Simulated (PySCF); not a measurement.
NMR shielding calculation, with input and output: AlF₄ (charge −1)

The run: NMR shielding calculation of AlF₄ (fluoroaluminate), charge −1. Method and program: GIAO PBE0/pcSseg-1 NMR shielding, non-relativistic, gas phase (PySCF 2.14.0).

The geometry comes from this level: GFN2-xTB, MD frame at 12300 fs, 250 K. Figures and captions count atoms from 1; the log counts them from 0 in places.

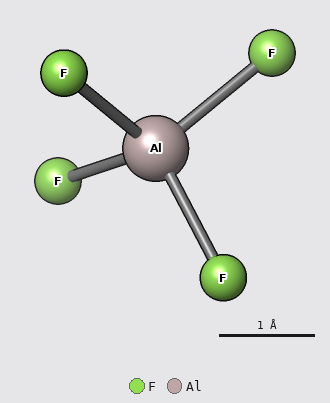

The structure as given in the input (ball-and-stick view, seen at a tilt). Sticks mark near contacts. Bond lengths as drawn: Al–F 1.62 to 1.70 Å.

### Summary

- outcome: converged
- total energy: −641.664754 hartree
- HOMO: −4.86 eV
- LUMO: 6.07 eV
- isotropic shielding, F: 384.0 to 387.1 ppm
- isotropic shielding, Al: 512.3 ppm
- hardware: 1 CPU thread, shared host
- wall time: 4.8 s
- peak memory: 0.4 GiB

### Input
```
{"job": {"kind": "nmr", "xc": "PBE0", "basis": "pcSseg-1", "pop": false}, "charge": -1, "multiplicity": 1}
F      0.606219     2.104852     2.502580
Al     1.840531     3.129478     2.718483
F      2.545705     3.721413     1.321676
F      1.245906     4.331437     3.707774
F      3.064001     2.245524     3.493480
```

The first line tells a small driver script what to run in PySCF; the rest is the geometry in Å.

Run as:
```bash
OMP_NUM_THREADS=1 python <driver script> task.json out
```

### The program's output
```
coarse grid: 5968 points
cycle   1  E = -641.4238816446  dE =  6.216e-02  |g| = 1.127e+00  |ddm| = 2.036e+00
cycle   2  E = -641.2665007470  dE =  1.574e-01  |g| = 1.581e+00  |ddm| = 1.190e+00
cycle   3  E = -641.6123351790  dE = -3.458e-01  |g| = 1.957e-02  |ddm| = 7.013e-01
cycle   4  E = -641.6123513496  dE = -1.617e-05  |g| = 1.646e-02  |ddm| = 1.840e-02
cycle   5  E = -641.6123872500  dE = -3.590e-05  |g| = 3.577e-03  |ddm| = 8.060e-03
cycle   6  E = -641.6123891199  dE = -1.870e-06  |g| = 4.061e-04  |ddm| = 2.107e-03
final grid: 58312 points
cycle   7  E = -641.6647537626  dE = -4.293e-05  |g| = 1.837e-03  |ddm| = 8.893e-03
cycle   8  E = -641.6647537561  dE =  6.547e-09  |g| = 1.886e-03  |ddm| = 1.535e-03
cycle   9  E = -641.6647542091  dE = -4.530e-07  |g| = 3.546e-04  |ddm| = 8.881e-04
cycle  10  E = -641.6647542257  dE = -1.666e-08  |g| = 5.864e-05  |ddm| = 1.694e-04
cycle  11  E = -641.6647542261  dE = -3.290e-10  |g| = 2.716e-05  |ddm| = 3.067e-05
```

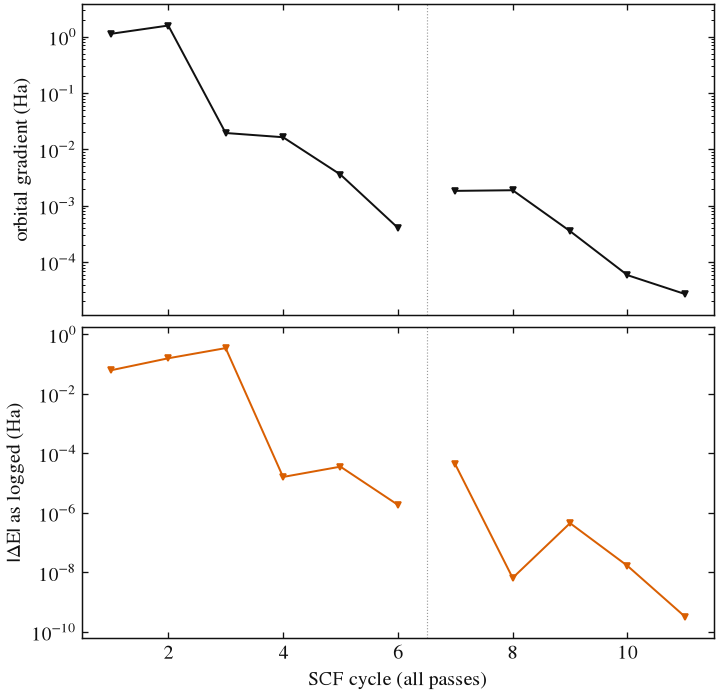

Convergence of the self-consistent field: orbital gradient and size of the energy change against the SCF cycle. The dotted line marks the change from a coarse to the final integration grid. The first 6 cycles use a coarse grid, the final grid takes over at cycle 7, and the field converges after 11 cycles in all.

```
converged SCF energy = -641.6647542261

GIAO shielding tensors (ppm)
atom      isotropic    diamagn.    paramagn.     s11        s22        s33       span
  0 F      383.993     474.442     -90.449    345.851    350.353    455.776    109.926
  1 Al     512.273     793.454    -281.182    501.817    512.374    522.627     20.810
  2 F      387.052     472.830     -85.778    349.729    351.981    459.446    109.717
  3 F      386.412     471.725     -85.312    348.766    352.088    458.383    109.617
  4 F      386.878     473.033     -86.155    349.508    352.372    458.753    109.245
```

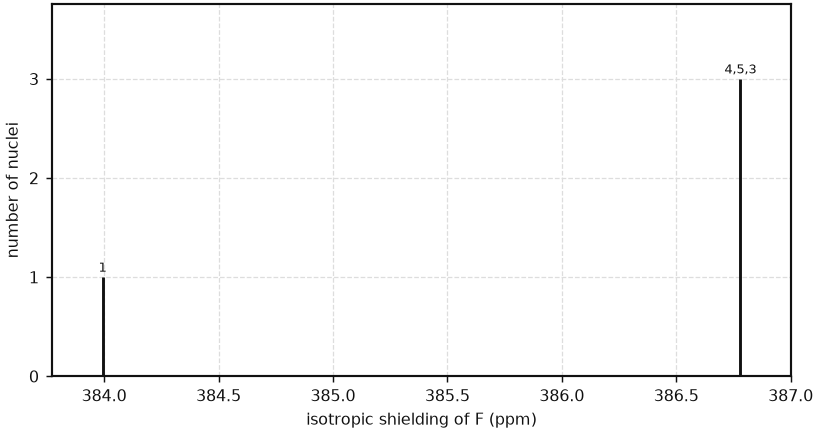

Isotropic shieldings of the fluorine nuclei in this fixed geometry, labelled by atom number; shielding grows to the right, so chemical shift grows to the left. The least shielded is F1 (384.0 ppm), the most shielded F3 (387.1 ppm).

Hardware: one thread of Arm Neoverse N1. The machine was shared with other jobs.
